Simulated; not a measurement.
**C2H6BrNSi: single point in a Gaussian basis**

Aim: a single point in a Gaussian basis, for C2H6BrNSi, run from a script.

Computed with the Python package of the program. Level of theory: BLYP/def2-SVP.

### 1 The structure

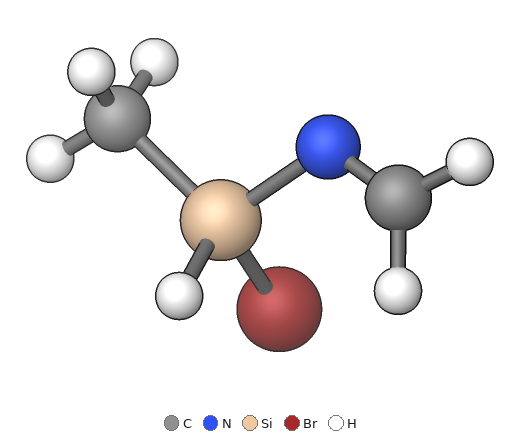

The starting structure, viewed from a chosen angle; carbon grey, nitrogen blue, silicon light orange, bromine red, hydrogen white.

The script holds or builds the structure itself.

### 2 The code

The input, run_energy.py:

```python
import logging
import sys

import dft as az
from ase import Atoms
import numpy as np

logging.basicConfig(stream=sys.stdout, format="%(levelname)s %(message)s")
logger = logging.getLogger("calc")
logger.setLevel(logging.INFO)

config = {
    "basis_set": "def2-SVP",
    "functional": "BLYP",
}


def main() -> None:
    atoms = Atoms(["C", "N", "Si", "C", "Br", "H", "H", "H", "H", "H", "H"], positions=[
        (0.5571, 1.271, 1.7459),
        (0.3457, 0.1617, 1.1797),
        (-0.2759, 0.1676, -0.4678),
        (0.0329, -1.5272, -1.1118),
        (-2.3773, 0.7207, -0.4471),
        (0.8808, 1.3796, 2.7699),
        (0.3277, 2.2931, 1.2581),
        (0.5647, 1.1847, -1.2374),
        (-0.5928, -2.2514, -0.4694),
        (1.0122, -1.842, -1.081),
        (-0.4097, -1.6147, -2.1185),
    ])
    system = az.Crystal.molecule_from_ase(atoms)

    base = (
        system.calculation()
        .basis(gaussian=config["basis_set"])
        .functional(config["functional"])
        .accuracy("high")
        .scf(lower_state_search="off")
        .forces()
    )
    trace = []
    res = base.session().plan().execute(on_event=trace.append)
    summary = res.report
    for event in trace:
        if event["event"] == "mean_field_evaluation" and event["data"]["evaluation"] <= 25:
            logger.info("pass {evaluation:3d}  E = {energy_ev:.6f} eV  gradient {gradient_ev:.1e}".format(**event["data"]))

    logger.info("reference energy %16.6f eV" % summary["reference_energy_ev"])
    logger.info("total energy     %16.6f eV" % summary["free_energy_ev"])
    print("occupied (up, down):", summary["n_occupied"], " virtual:", summary["n_virtual"], " frozen:", summary["n_frozen"])

    symbols = [site.symbol for site in system.cartesian_sites]
    forces = np.array(summary["forces_ev_ang"])
    print("largest force", round(float(np.linalg.norm(forces, axis=1).max()), 4), "eV/A, rms", round(float(np.sqrt((forces ** 2).mean())), 4))

    charges = summary["charge_distribution"]
    dipole = np.array(charges["dipole_moment_e_ang"]) * 4.803205
    logger.info("dipole (D): {:.3f} {:.3f} {:.3f}, length {:.3f}".format(*dipole, np.linalg.norm(dipole)))
    logger.info("atom  Mulliken   Lowdin")
    for symbol, m, l in zip(symbols, charges["mulliken_charges_e"], charges["lowdin_charges_e"]):
        logger.info(f"{symbol:4s} {m:9.3f} {l:8.3f}")


if __name__ == "__main__":
    main()
```

### 3 The run

Launch:

```sh
python run_energy.py
```

Log:

```text
INFO pass   1  E = -81558.440209 eV  gradient 7.4e+01
INFO pass   2  E = -81514.358495 eV  gradient 1.4e+02
INFO pass   3  E = -81568.067160 eV  gradient 3.9e+01
INFO pass   4  E = -81571.028859 eV  gradient 1.7e+01
INFO pass   5  E = -81571.619756 eV  gradient 6.0e+00
INFO pass   6  E = -81571.708484 eV  gradient 1.7e+00
INFO pass   7  E = -81571.715030 eV  gradient 3.9e-01
INFO pass   8  E = -81571.715009 eV  gradient 3.9e-01
INFO pass   9  E = -81571.703004 eV  gradient 3.9e-01
INFO pass  10  E = -81571.703333 eV  gradient 1.2e-01
INFO pass  11  E = -81571.703359 eV  gradient 3.5e-02
INFO pass  12  E = -81571.703362 eV  gradient 1.2e-02
INFO pass  13  E = -81571.703362 eV  gradient 1.5e-03
INFO pass  14  E = -81571.703362 eV  gradient 1.5e-03
INFO pass  15  E = -81571.703362 eV  gradient 4.9e-04
INFO pass  16  E = -81571.703362 eV  gradient 1.2e-04
INFO pass  17  E = -81571.703362 eV  gradient 2.7e-05
INFO pass  18  E = -81571.703362 eV  gradient 7.4e-06
INFO pass  19  E = -81571.703362 eV  gradient 1.0e-05
INFO pass  20  E = -81571.703362 eV  gradient 2.7e-06
INFO pass  21  E = -81571.703362 eV  gradient 1.3e-06
INFO pass  22  E = -81571.703362 eV  gradient 2.0e-07
INFO pass  23  E = -81571.703362 eV  gradient 1.0e-07
INFO pass  24  E = -81571.703362 eV  gradient 2.3e-08
INFO pass  25  E = -81571.703362 eV  gradient 1.7e-07
INFO reference energy    -81571.703425 eV
INFO total energy        -81571.703425 eV
occupied (up, down): [37, 37]  virtual: [85, 85]  frozen: 0
largest force 4.3254 eV/A, rms 1.1417
INFO dipole (D): 0.625 0.296 -0.159, length 0.710
INFO atom  Mulliken   Lowdin
INFO C        0.080    0.036
INFO N       -0.238   -0.001
INFO Si       0.467    0.062
INFO C       -0.112   -0.090
INFO Br      -0.203    0.099
INFO H        0.011   -0.036
INFO H        0.002   -0.017
INFO H       -0.103   -0.094
INFO H        0.042    0.036
INFO H        0.024   -0.010
INFO H        0.029    0.015
```

It took 12 s on 1 thread of Arm Neoverse V2, shared host; peak memory 0.41 GiB.

Lines on the test bed's own set-up are left out of the output.

### 4 Size and end state of the run

The report of the run holds:

```
             item         value
SCF cycles in all            27
         orbitals           122
total energy (eV)  -81571.70343
```

### 5 The same input on the command line

Run from a file, the same calculation prints its log.

The input, input.yaml:

```yaml
crystal:
  periodic: [false, false, false]
  atoms:
    - { symbol: C, position_ang: [0.5571, 1.271, 1.7459] }
    - { symbol: "N", position_ang: [0.3457, 0.1617, 1.1797] }
    - { symbol: Si, position_ang: [-0.2759, 0.1676, -0.4678] }
    - { symbol: C, position_ang: [0.0329, -1.5272, -1.1118] }
    - { symbol: Br, position_ang: [-2.3773, 0.7207, -0.4471] }
    - { symbol: H, position_ang: [0.8808, 1.3796, 2.7699] }
    - { symbol: H, position_ang: [0.3277, 2.2931, 1.2581] }
    - { symbol: H, position_ang: [0.5647, 1.1847, -1.2374] }
    - { symbol: H, position_ang: [-0.5928, -2.2514, -0.4694] }
    - { symbol: H, position_ang: [1.0122, -1.842, -1.081] }
    - { symbol: H, position_ang: [-0.4097, -1.6147, -2.1185] }
accuracy: high
basis:
  gaussian: { orbitals: def2-SVP }
hamiltonian:
  xc: blyp
scf:
  lower_state_search: "off"
output:
  forces: true
```

Launch:

```sh
dft run input.yaml --threads 1 --pin off --max-ram 4096MiB --backend cpu --events-out ev --progress --plain --runs-dir out
```

Log (excerpt; [...] marks lines left out):

```text
Warning: RAYON_NUM_THREADS=1 ignored (pool sized by the plan → 1); use --threads N
[...]
Functional definition: BLYP
[...]
2702 factors; integrals over basis functions are off by at most 4.3e-8 eV
[...]
mean field -81571.70336240 eV, -2997.7048072817 hartree, gradient 3.8e-8 eV, S^2 0.000000; 0 other end points of the search recorded, 0 dependent functions left out
[...]
reference -81571.70342528 eV, -2997.7048095926 hartree; 37, 37 occupied and 85, 85 virtual orbitals, 2702 factors
Total energy: -81571.70342528 eV, -2997.7048095926 hartree
Atom 0 at     0.557100     1.271000     1.745900 Å, force    -0.721890     1.709685    -0.841760 eV/Å
Atom 1 at     0.345700     0.161700     1.179700 Å, force    -0.033447    -0.494167     0.368511 eV/Å
Atom 2 at    -0.275900     0.167600    -0.467800 Å, force     2.083372     0.129847    -0.339712 eV/Å
Atom 3 at     0.032900    -1.527200    -1.111800 Å, force    -4.278762    -0.552618     0.309618 eV/Å
Atom 4 at    -2.377300     0.720700    -0.447100 Å, force    -1.376089     0.317797    -0.102223 eV/Å
Atom 5 at     0.880800     1.379600     2.769900 Å, force     0.571964    -0.181195     1.124043 eV/Å
Atom 6 at     0.327700     2.293100     1.258100 Å, force     0.290051    -0.612496     0.309223 eV/Å
Atom 7 at     0.564700     1.184700    -1.237400 Å, force    -0.444779    -0.080515     0.037581 eV/Å
Atom 8 at    -0.592800    -2.251400    -0.469400 Å, force     0.698901     0.654799    -0.537198 eV/Å
Atom 9 at     1.012200    -1.842000    -1.081000 Å, force     2.991352    -0.762863     0.000229 eV/Å
Atom 10 at    -0.409700    -1.614700    -2.118500 Å, force     0.219326    -0.128275    -0.328313 eV/Å
Dipole moment:     0.130182     0.061650    -0.033159 e Å
Checks for a lower state left out: stability, starts, cluster_reference, orbital_swaps, neighbouring_geometries, increment
```

Run time: 12 s. Hardware: 1 thread of Arm Neoverse V2, shared host; peak memory 0.33 GiB.

Script and command line differ by 0.000 meV in the energy.

### 6 Outcome

| quantity | value |
| --- | --- |
| total energy | -81571.7034 eV |
| largest force | 4.325 eV/Å |
| dipole moment | 0.71 D |

In words: Forces reach 4.33 eV/Å, so the atoms aren't at rest. What to keep in mind:
- The geometry is a force-field or estimated start, not a minimum of this method, and the basis set is short of its limit.
- The Löwdin charges here are taken after orthogonalising the functions within each atom; they differ from plain Löwdin charges, and their signs can be unphysical.
- Early passes use coarser integrals and grids, so their energies can't be compared with the last.
